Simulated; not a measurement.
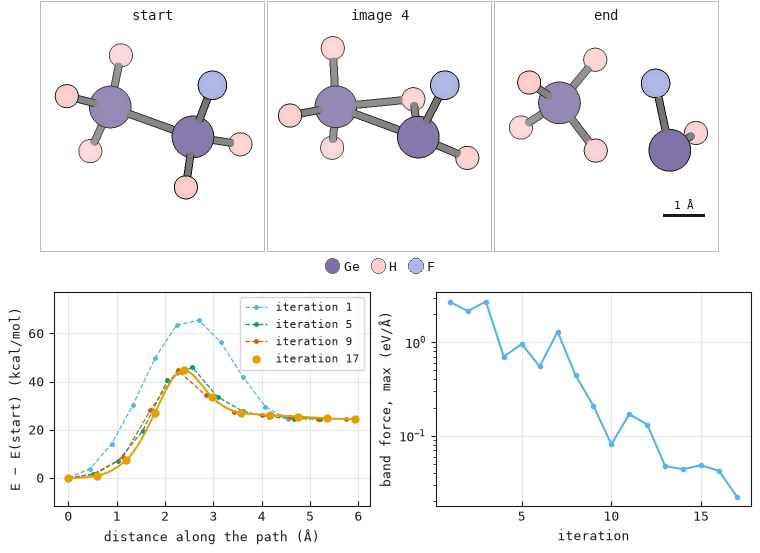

A search for the minimum-energy path of Ge2H5F by the nudged elastic band. Images are numbered from 0 (start) to 10 (end). The plot follows the band through its iterations. Style: ball-and-stick. Shown at a tilt.

The calculation used RKS B3LYP/def2-SVP. Run with 9 movable images; climbing image; force threshold 0.03 eV/Å; iteration limit 60; starting path by straight interpolation.

Q: How did the profile develop, and is the result final?

A: The run is converged, with reservations. The band converged in 17 iterations. The largest component of the band force went from 2.7 to 0.022 eV/Å. The climbing image converged on the top of the path. Its curvatures weren't checked. The straight starting path can push atoms close together and costs iterations. The first iteration put the highest image at 65.5 kcal/mol. The energy climbs by 44.6 kcal/mol to image 4 and then falls by 20.2 kcal/mol, so the end point sits at +24.4 kcal/mol.

Cost: 5.8 min on 2 threads of Arm Neoverse V2, on a shared host, peak memory 0.24 GiB.
